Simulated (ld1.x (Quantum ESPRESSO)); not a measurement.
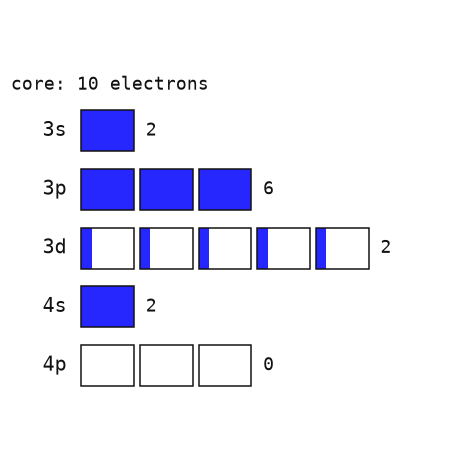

The valence shells of the reference configuration: a box for each of the 2l + 1 orbitals, shaded by the share of the shell that is filled, with the electron count at the right.

## Pseudopotential generation: Ti (part 1 of 2)

Titanium (Ti, Z = 22), core [Ne], reference valence 3s2 3p6 3d2 4s2 4p0, valence charge 12. Computed at this level: PAW potential, PW91, fully relativistic, made with ld1.x (Quantum ESPRESSO) 7.5.

**Input file**
```
 &input
   title='Ti', zed=22., rel=2, dft='PW91', iswitch=3,
   config='[Ar] 3d2 4s2 4p0', rel_dist='average',
   nld=5, rlderiv=1.90, eminld=-7.0, emaxld=5.0, deld=0.02
 /
 &inputp
   pseudotype=3, lpaw=.true., tm=.true., lloc=-1, rcloc=0.90,
   nlcc=.true., new_core_ps=.true., rcore=0.90,
   which_augfun='BESSEL', rmatch_augfun=1.10,
   file_pseudopw='Ti.UPF', file_wfcaegen='ae.wfc', file_wfcncgen='nc.wfc', file_beta='beta', file_chi='chi', file_wfcusgen='us.wfc'
 /
6
3S  1  0   2.00   0.00  1.55  1.75  0.0
4S  2  0   2.00   0.00  1.55  1.75  0.0
3P  2  1   6.00   0.00  1.50  1.75  0.0
4P  3  1   0.00   0.00  1.50  1.75  0.0
3D  3  2   2.00   0.00  1.10  1.20  0.0
3D  3  2   0.00   1.10  1.10  1.20  0.0
 &test
   configts(1)='3s2 3p6 3d2 4s2 4p0'
 /
```

**Input of the test run**
```
 &input
   title='Ti', zed=22., rel=2, dft='PW91', iswitch=2,
   config='[Ar] 3d2 4s2 4p0', rel_dist='average'
 /
 &test
   file_pseudo='Ti.UPF', nconf=8,
   configts(1)='3s2 3p6 3d2 4s2 4p0',
   configts(2)='3s2 3p6 3d2 4s1 4p0',
   configts(3)='3s2 3p6 3d2 4s0 4p0',
   configts(4)='3s2 3p6 3d1 4s0 4p0',
   configts(5)='3s2 3p6 3d2.5 4s1.5 4p0',
   configts(6)='3s2 3p5 3d2 4s2 4p0',
   configts(7)='3s2 3p6 3d2 4s0 4p1',
   configts(8)='3s2 3p6 3d3 4s0 4p0'
 /
```

Hardware: 1 CPU thread, shared host.

Run as:
```bash
ld1.x < Ti.in > Ti.out
```

**The program's output**
```
     Program LD1 v.7.5
     --------------------------- All-electron run ----------------------------

     Ti
     dirac relativistic calculation

     atomic number is 22.00
     dft =PW91   lsd =0 sic =0 latt =0  beta=0.20 tr2=1.0E-14
     Exchange-correlation= PW91
                           (   1   4   2   2   0   0   0)
     mesh =1177 r(mesh) = 100.37945 a.u. xmin = -7.00 dx = 0.01250
     1 Ry =  13.60569312 eV, c = 137.03599908

     n l j   nl                  e(Ry)          e(Ha)          e(eV)
     Spin orbit split results
     1 0 0.5 1S 1( 2.00)      -357.8971      -178.9486     -4869.4383
     2 0 0.5 2S 1( 2.00)       -39.4660       -19.7330      -536.9618
     2 1 0.5 2P 1( 2.00)       -32.9490       -16.4745      -448.2939
     2 1 1.5 2P 1( 4.00)       -32.5243       -16.2621      -442.5155
     3 0 0.5 3S 1( 2.00)        -4.6033        -2.3016       -62.6305
     3 1 0.5 3P 1( 2.00)        -2.8913        -1.4456       -39.3377
     3 1 1.5 3P 1( 4.00)        -2.8427        -1.4214       -38.6773
     3 2 1.5 3D 1( 0.80)        -0.3197        -0.1598        -4.3495
     3 2 2.5 3D 1( 1.20)        -0.3163        -0.1581        -4.3031
     4 0 0.5 4S 1( 2.00)        -0.3313        -0.1656        -4.5070
     4 1 0.5 4P 1( 0.00)        -0.1118        -0.0559        -1.5211
     4 1 1.5 4P 1( 0.00)        -0.1098        -0.0549        -1.4943
     Averaged results
     1 0     1S 1( 2.00)      -357.8971      -178.9486     -4869.4383
     2 0     2S 1( 2.00)       -39.4660       -19.7330      -536.9618
     2 1     2P 1( 6.00)       -32.6659       -16.3329      -444.4416
     3 0     3S 1( 2.00)        -4.6033        -2.3016       -62.6305
     3 1     3P 1( 6.00)        -2.8589        -1.4295       -38.8975
     3 2     3D 1( 2.00)        -0.3176        -0.1588        -4.3217
     4 0     4S 1( 2.00)        -0.3313        -0.1656        -4.5070
     4 1     4P 1( 0.00)        -0.1105        -0.0552        -1.5032

     final scf error:  6.4E-15 reached in  34 iterations

     Etot =   -1707.670049 Ry,    -853.835024 Ha,  -23234.034640 eV

     Ekin =    1724.273356 Ry,     862.136678 Ha,   23459.934138 eV
     Encl =   -4061.702946 Ry,   -2030.851473 Ha,  -55262.283838 eV
     Eh   =     714.179990 Ry,     357.089995 Ha,    9716.913784 eV
     Exc  =     -84.420449 Ry,     -42.210225 Ha,   -1148.598724 eV

     normalization and overlap integrals

     s(1S/1S) =  1.000000  <r> =   0.0696  <r2> =    0.0065  r(max) =   0.0455
     s(2S/2S) =  1.000000  <r> =   0.3248  <r2> =    0.1249  r(max) =   0.2682
     s(2P/2P) =  1.000000  <r> =   0.2880  <r2> =    0.1025  r(max) =   0.2169
     s(2P/2P) =  1.000000  <r> =   0.2907  <r2> =    0.1043  r(max) =   0.2196
     s(3S/3S) =  1.000000  <r> =   1.0068  <r2> =    1.1700  r(max) =   0.8685
     s(3P/3P) =  1.000000  <r> =   1.0803  <r2> =    1.3767  r(max) =   0.9016
     s(3P/3P) =  1.000000  <r> =   1.0886  <r2> =    1.3978  r(max) =   0.9016
     s(3D/3D) =  1.000000  <r> =   1.6105  <r2> =    3.5404  r(max) =   0.9841
     s(3D/3D) =  1.000000  <r> =   1.6170  <r2> =    3.5705  r(max) =   0.9841
     s(4S/4S) =  1.000000  <r> =   3.5078  <r2> =   14.2168  r(max) =   2.9196
     s(4P/4P) =  1.000000  <r> =   4.8689  <r2> =   27.9609  r(max) =   3.7960
     s(4P/4P) =  1.000000  <r> =   4.9056  <r2> =   28.3765  r(max) =   3.7960

     ------------------------ End of All-electron run ------------------------

     --------------------- Generating PAW atomic setup --------------------

      Generating local potential from pseudized AE potential:
      Matching radius rcloc =   0.9000

      Local pseudo, rcloc= 0.890 Estimated cut-off energy=    30.62 Ry

      Computing core charge for nlcc:

       r > 0.90 : true rho core
      Core charge pseudized with two Bessel functions
      Integrated core pseudo-charge :   0.84

     Fully relativistic calculation: |psi|^2

     Wfc 3S LC norm =  0.99977771 SC norm =  0.00022169 missing  0.00000059
     Speed at rcutus      0.610 a.u.,  v/c =  0.004448,  (v/c)^2 = -0.00001979

     Wfc 4S LC norm =  0.99997768 SC norm =  0.00001981 missing  0.00000251
     Speed at rcutus      0.455 a.u.,  v/c =  0.003322,  (v/c)^2 =  0.00001104

     Wfc 3P LC norm =  0.99980919 SC norm =  0.00019045 missing  0.00000036
     Speed at rcutus      0.394 a.u.,  v/c =  0.002872,  (v/c)^2 = -0.00000825

     Wfc 3P LC norm =  0.99981149 SC norm =  0.00018691 missing  0.00000160
     Speed at rcutus      0.384 a.u.,  v/c =  0.002805,  (v/c)^2 = -0.00000787

     Wfc 4P LC norm =  0.99998831 SC norm =  0.00000996 missing  0.00000173
     Speed at rcutus      0.217 a.u.,  v/c =  0.001582,  (v/c)^2 =  0.00000250

     Wfc 4P LC norm =  0.99998847 SC norm =  0.00000828 missing  0.00000324
     Speed at rcutus      0.209 a.u.,  v/c =  0.001522,  (v/c)^2 =  0.00000232

     Wfc 3D LC norm =  0.99990141 SC norm =  0.00009845 missing  0.00000014
     Speed at rcutus      1.649 a.u.,  v/c =  0.012037,  (v/c)^2 =  0.00014489

     Wfc 3D LC norm =  0.99990196 SC norm =  0.00009096 missing  0.00000708
     Speed at rcutus      1.648 a.u.,  v/c =  0.012027,  (v/c)^2 =  0.00014465
      Wfc-us  3S rcutus= 1.749  Estimated cut-off energy=    17.90 Ry
      Wfc-us  4S rcutus= 1.749  Estimated cut-off energy=    36.83 Ry
      Wfc-us  3P rcutus= 1.749  Estimated cut-off energy=    27.47 Ry
      Wfc-us  3P rcutus= 1.749  Estimated cut-off energy=    27.44 Ry
      Wfc-us  4P rcutus= 1.749  Estimated cut-off energy=    51.18 Ry
      Wfc-us  4P rcutus= 1.749  Estimated cut-off energy=    51.01 Ry
      Wfc-us  3D rcutus= 1.202  Estimated cut-off energy=    77.67 Ry
      Wfc-us  3D rcutus= 1.202  Estimated cut-off energy=    77.65 Ry
      Wfc-us  3D rcutus= 1.202  Estimated cut-off energy=    82.68 Ry
      Wfc-us  3D rcutus= 1.202  Estimated cut-off energy=    82.63 Ry

     Required augmentation: BESSEL   radius:    1.100000
     Suggested rho cutoff for augmentation:  81.87 Ry

     Estimated PAW energy = -183.759206 Ryd

     The PAW screened D coefficients
     8.68941     5.70072     0.00000     0.00000     0.00000     0.00000
     0.00000     0.00000     0.00000     0.00000
     5.70072     3.07186     0.00000     0.00000     0.00000     0.00000
     0.00000     0.00000     0.00000     0.00000
     0.00000     0.00000     0.14607     0.00000     0.77972     0.00000
     0.00000     0.00000     0.00000     0.00000
     0.00000     0.00000     0.00000     0.22027     0.00000     0.75710
     0.00000     0.00000     0.00000     0.00000
     0.00000     0.00000     0.77972     0.00000     0.30277     0.00000
     0.00000     0.00000     0.00000     0.00000
     0.00000     0.00000     0.00000     0.75710     0.00000     0.28800
     0.00000     0.00000     0.00000     0.00000
     0.00000     0.00000     0.00000     0.00000     0.00000     0.00000
    -0.43805     0.00000    -0.34135     0.00000
     0.00000     0.00000     0.00000     0.00000     0.00000     0.00000
     0.00000    -0.43254     0.00000    -0.33802
     0.00000     0.00000     0.00000     0.00000     0.00000     0.00000
    -0.34135     0.00000    -0.25212     0.00000
     0.00000     0.00000     0.00000     0.00000     0.00000     0.00000
     0.00000    -0.33802     0.00000    -0.25041

     The PAW descreened D coefficients (US)
     5.01450     0.12658     0.00000     0.00000     0.00000     0.00000
     0.00000     0.00000     0.00000     0.00000
     0.12658    -0.54373     0.00000     0.00000     0.00000     0.00000
     0.00000     0.00000     0.00000     0.00000
     0.00000     0.00000     6.17872     0.00000    -0.36278     0.00000
     0.00000     0.00000     0.00000     0.00000
     0.00000     0.00000     0.00000     6.00980     0.00000    -0.31380
     0.00000     0.00000     0.00000     0.00000
     0.00000     0.00000    -0.36278     0.00000    -0.72241     0.00000
     0.00000     0.00000     0.00000     0.00000
     0.00000     0.00000     0.00000    -0.31380     0.00000    -0.66211
     0.00000     0.00000     0.00000     0.00000
     0.00000     0.00000     0.00000     0.00000     0.00000     0.00000
     1.38533     0.00000     1.33314     0.00000
     0.00000     0.00000     0.00000     0.00000     0.00000     0.00000
     0.00000     1.37074     0.00000     1.32245
     0.00000     0.00000     0.00000     0.00000     0.00000     0.00000
     1.33314     0.00000     1.27771     0.00000
     0.00000     0.00000     0.00000     0.00000     0.00000     0.00000
     0.00000     1.32245     0.00000     1.27001

     ------------------- End of pseudopotential generation -------------------

     --------------------------- All-electron run ----------------------------

     Ti
     dirac relativistic calculation

     atomic number is 22.00
     dft = SLA  PW   GGX  GGC   lsd =0 sic =0 latt =0  beta=0.20 tr2=1.0E-14
     Exchange-correlation=  SLA  PW   GGX  GGC
                           (   1   4   2   2   0   0   0)
     mesh =1177 r(mesh) = 100.37945 a.u. xmin = -7.00 dx = 0.01250
     1 Ry =  13.60569312 eV, c = 137.03599908

     n l j   nl                  e(Ry)          e(Ha)          e(eV)
     Spin orbit split results
     1 0 0.5 1S 1( 2.00)      -357.8971      -178.9486     -4869.4383
     2 0 0.5 2S 1( 2.00)       -39.4660       -19.7330      -536.9618
     2 1 0.5 2P 1( 2.00)       -32.9490       -16.4745      -448.2939
     2 1 1.5 2P 1( 4.00)       -32.5243       -16.2621      -442.5155
     3 0 0.5 3S 1( 2.00)        -4.6033        -2.3016       -62.6305
     3 1 0.5 3P 1( 2.00)        -2.8913        -1.4456       -39.3377
     3 1 1.5 3P 1( 4.00)        -2.8427        -1.4214       -38.6773
     3 2 1.5 3D 1( 0.80)        -0.3197        -0.1598        -4.3495
     3 2 2.5 3D 1( 1.20)        -0.3163        -0.1581        -4.3031
     4 0 0.5 4S 1( 2.00)        -0.3313        -0.1656        -4.5070
     4 1 0.5 4P 1( 0.00)        -0.1118        -0.0559        -1.5211
     4 1 1.5 4P 1( 0.00)        -0.1098        -0.0549        -1.4943
     Averaged results
     1 0     1S 1( 2.00)      -357.8971      -178.9486     -4869.4383
     2 0     2S 1( 2.00)       -39.4660       -19.7330      -536.9618
     2 1     2P 1( 6.00)       -32.6659       -16.3329      -444.4416
     3 0     3S 1( 2.00)        -4.6033        -2.3016       -62.6305
     3 1     3P 1( 6.00)        -2.8589        -1.4295       -38.8975
     3 2     3D 1( 2.00)        -0.3176        -0.1588        -4.3217
     4 0     4S 1( 2.00)        -0.3313        -0.1656        -4.5070
     4 1     4P 1( 0.00)        -0.1105        -0.0552        -1.5032

     final scf error:  6.4E-15 reached in  34 iterations

     Etot =   -1707.670049 Ry,    -853.835024 Ha,  -23234.034640 eV

     Ekin =    1724.273356 Ry,     862.136678 Ha,   23459.934138 eV
     Encl =   -4061.702946 Ry,   -2030.851473 Ha,  -55262.283838 eV
     Eh   =     714.179990 Ry,     357.089995 Ha,    9716.913784 eV
     Exc  =     -84.420449 Ry,     -42.210225 Ha,   -1148.598724 eV

     normalization and overlap integrals

     s(1S/1S) =  1.000000  <r> =   0.0696  <r2> =    0.0065  r(max) =   0.0455
     s(2S/2S) =  1.000000  <r> =   0.3248  <r2> =    0.1249  r(max) =   0.2682
     s(2P/2P) =  1.000000  <r> =   0.2880  <r2> =    0.1025  r(max) =   0.2169
     s(2P/2P) =  1.000000  <r> =   0.2907  <r2> =    0.1043  r(max) =   0.2196
     s(3S/3S) =  1.000000  <r> =   1.0068  <r2> =    1.1700  r(max) =   0.8685
     s(3P/3P) =  1.000000  <r> =   1.0803  <r2> =    1.3767  r(max) =   0.9016
     s(3P/3P) =  1.000000  <r> =   1.0886  <r2> =    1.3978  r(max) =   0.9016
     s(3D/3D) =  1.000000  <r> =   1.6105  <r2> =    3.5404  r(max) =   0.9841
     s(3D/3D) =  1.000000  <r> =   1.6170  <r2> =    3.5705  r(max) =   0.9841
     s(4S/4S) =  1.000000  <r> =   3.5078  <r2> =   14.2168  r(max) =   2.9196
     s(4P/4P) =  1.000000  <r> =   4.8689  <r2> =   27.9609  r(max) =   3.7960
     s(4P/4P) =  1.000000  <r> =   4.9056  <r2> =   28.3765  r(max) =   3.7960

     ------------------------ End of All-electron run ------------------------

     Computing logarithmic derivative in   1.89691
     Computing logarithmic derivative in   1.89691
     Computing the partial wave expansion
     R is outside the sphere for l=    0 j= 0.50
     R is outside the sphere for l=    0 j= 0.50
     R is outside the sphere for l=    1 j= 0.50
     R is outside the sphere for l=    1 j= 0.50
     R is outside the sphere for l=    1 j= 1.50
     R is outside the sphere for l=    1 j= 1.50
     R is outside the sphere for l=    2 j= 1.50
     R is outside the sphere for l=    2 j= 1.50
     R is outside the sphere for l=    2 j= 2.50
     R is outside the sphere for l=    2 j= 2.50

     ---------------------- Testing the pseudopotential ----------------------

     Ti
     dirac relativistic calculation

     atomic number is 22.00   valence charge is 12.00
     dft = SLA  PW   GGX  GGC   lsd =0 sic =0 latt =0  beta=0.20 tr2=1.0E-14
     mesh =1177 r(mesh) = 100.37945 xmin = -7.00 dx = 0.01250

     n l  j  nl             e AE (Ry)       e PS (Ry)    De AE-PS (Ry)
     1 0 0.5 3S   1( 2.00)       -4.60326       -4.60326        0.00000
     2 1 0.5 3P   1( 2.00)       -2.89127       -2.89127        0.00000
     2 1 1.5 3P   1( 4.00)       -2.84273       -2.84274        0.00000
     3 2 1.5 3D   1( 0.80)       -0.31968       -0.31965       -0.00003
     3 2 2.5 3D   1( 1.20)       -0.31627       -0.31629        0.00002
     2 0 0.5 4S   1( 2.00)       -0.33126       -0.33126       -0.00000
     3 1 0.5 4P   1( 0.00)       -0.11180       -0.11179       -0.00000
     3 1 1.5 4P   1( 0.00)       -0.10983       -0.10983        0.00000

     eps = 5.8E-15  iter = 27

     Etot =   -1707.670049 Ry,    -853.835024 Ha,  -23234.034640 eV
     Etotps =  -183.759174 Ry,     -91.879587 Ha,   -2500.170932 eV

     Ekin =     137.628081 Ry,      68.814041 Ha,    1872.525440 eV
     Encl =    -330.031515 Ry,    -165.015758 Ha,   -4490.307514 eV
     Ehrt =      93.064737 Ry,      46.532368 Ha,    1266.210250 eV
     Ecxc =     -84.420477 Ry,     -42.210239 Ha,   -1148.599108 eV
     (Ecc =      -1.259053 Ry,      -0.629526 Ha,     -17.130287 eV)

     ---------------------- End of pseudopotential test ----------------------
```

**Output of the test run (extracts)**
```
     ---------------------- Testing the pseudopotential ----------------------

     Ti
     dirac relativistic calculation

     atomic number is 22.00   valence charge is 12.00
     dft =SLA  PW   GGX  GGC   lsd =0 sic =0 latt =0  beta=0.20 tr2=1.0E-14
     mesh =1177 r(mesh) = 100.37945 xmin = -7.00 dx = 0.01250

     n l  j  nl             e AE (Ry)       e PS (Ry)    De AE-PS (Ry)
     1 0 0.5 3S   1( 2.00)       -4.60326       -4.60326        0.00000
     2 1 0.5 3P   1( 2.00)       -2.89127       -2.89127        0.00000
     2 1 1.5 3P   1( 4.00)       -2.84273       -2.84274        0.00000
     3 2 1.5 3D   1( 0.80)       -0.31968       -0.31965       -0.00003
     3 2 2.5 3D   1( 1.20)       -0.31627       -0.31629        0.00002
     2 0 0.5 4S   1( 2.00)       -0.33126       -0.33126       -0.00000
     3 1 0.5 4P   1( 0.00)       -0.11180       -0.11179       -0.00000
     3 1 1.5 4P   1( 0.00)       -0.10983       -0.10983        0.00000

     eps = 9.6E-15  iter = 22

     Etot =   -1707.670049 Ry,    -853.835024 Ha,  -23234.034639 eV
     Etotps =  -183.759174 Ry,     -91.879587 Ha,   -2500.170933 eV

     Ekin =     137.628081 Ry,      68.814041 Ha,    1872.525440 eV
     Encl =    -330.031515 Ry,    -165.015758 Ha,   -4490.307514 eV
     Ehrt =      93.064737 Ry,      46.532368 Ha,    1266.210250 eV
     Ecxc =     -84.420477 Ry,     -42.210239 Ha,   -1148.599108 eV
     (Ecc =      -1.259053 Ry,      -0.629526 Ha,     -17.130287 eV)

     ---------------------- End of pseudopotential test ----------------------

     ---------------------- Testing the pseudopotential ----------------------

     Ti
     dirac relativistic calculation

     atomic number is 22.00   valence charge is 12.00
     dft =SLA  PW   GGX  GGC   lsd =0 sic =0 latt =0  beta=0.20 tr2=1.0E-14
     mesh =1177 r(mesh) = 100.37945 xmin = -7.00 dx = 0.01250

     n l  j  nl             e AE (Ry)       e PS (Ry)    De AE-PS (Ry)
     1 0 0.5 3S   1( 2.00)       -5.14008       -5.14011        0.00004
     2 1 0.5 3P   1( 2.00)       -3.42847       -3.42848        0.00001
     2 1 1.5 3P   1( 4.00)       -3.37998       -3.37999        0.00001
     3 2 1.5 3D   1( 0.80)       -0.84330       -0.84325       -0.00006
     3 2 2.5 3D   1( 1.20)       -0.83972       -0.83970       -0.00001
     2 0 0.5 4S   1( 1.00)       -0.76384       -0.76382       -0.00001
     3 1 0.5 4P   1( 0.00)       -0.49068       -0.49069        0.00001
     3 1 1.5 4P   1( 0.00)       -0.48728       -0.48730        0.00002

     eps = 7.5E-15  iter = 20

     Etot =   -1707.126703 Ry,    -853.563351 Ha,  -23226.642039 eV
     Etotps =  -183.215833 Ry,     -91.607917 Ha,   -2492.778400 eV
     dEtot_ae =       0.543346 Ry
     dEtot_ps =       0.543341 Ry,   Delta E=       0.000005 Ry

     Ekin =     137.008093 Ry,      68.504047 Ha,    1864.090075 eV
     Encl =    -323.106557 Ry,    -161.553279 Ha,   -4396.088661 eV
     Ehrt =      86.976692 Ry,      43.488346 Ha,    1183.378184 eV
     Ecxc =     -84.094062 Ry,     -42.047031 Ha,   -1144.157998 eV
     (Ecc =      -1.259053 Ry,      -0.629526 Ha,     -17.130287 eV)

     ---------------------- End of pseudopotential test ----------------------

     ---------------------- Testing the pseudopotential ----------------------

     Ti
     dirac relativistic calculation

     atomic number is 22.00   valence charge is 12.00
     dft =SLA  PW   GGX  GGC   lsd =0 sic =0 latt =0  beta=0.20 tr2=1.0E-14
     mesh =1177 r(mesh) = 100.37945 xmin = -7.00 dx = 0.01250

     n l  j  nl             e AE (Ry)       e PS (Ry)    De AE-PS (Ry)
     1 0 0.5 3S   1( 2.00)       -5.77592       -5.77603        0.00012
     2 1 0.5 3P   1( 2.00)       -4.06289       -4.06298        0.00009
     2 1 1.5 3P   1( 4.00)       -4.01430       -4.01439        0.00009
     3 2 1.5 3D   1( 0.80)       -1.45502       -1.45501       -0.00001
     3 2 2.5 3D   1( 1.20)       -1.45121       -1.45125        0.00003
     2 0 0.5 4S   1( 0.00)       -1.25077       -1.25083        0.00006
     3 1 0.5 4P   1( 0.00)       -0.92888       -0.92912        0.00024
     3 1 1.5 4P   1( 0.00)       -0.92397       -0.92419        0.00023

     eps = 6.7E-15  iter = 30

     Etot =   -1706.127691 Ry,    -853.063846 Ha,  -23213.049794 eV
     Etotps =  -182.216815 Ry,     -91.108407 Ha,   -2479.186067 eV
     dEtot_ae =       1.542358 Ry
     dEtot_ps =       1.542359 Ry,   Delta E=      -0.000002 Ry

     Ekin =     135.948979 Ry,      67.974490 Ha,    1849.680093 eV
     Encl =    -314.757386 Ry,    -157.378693 Ha,   -4282.492407 eV
     Ehrt =      80.345185 Ry,      40.172593 Ha,    1093.151934 eV
     Ecxc =     -83.753593 Ry,     -41.876797 Ha,   -1139.525686 eV
     (Ecc =      -1.259053 Ry,      -0.629526 Ha,     -17.130287 eV)

     ---------------------- End of pseudopotential test ----------------------
```

(Continued in part 2.) Outcome of the run: generated.

Timing: the calculation behind this took 3 s of wall time on one thread (processor not recorded).
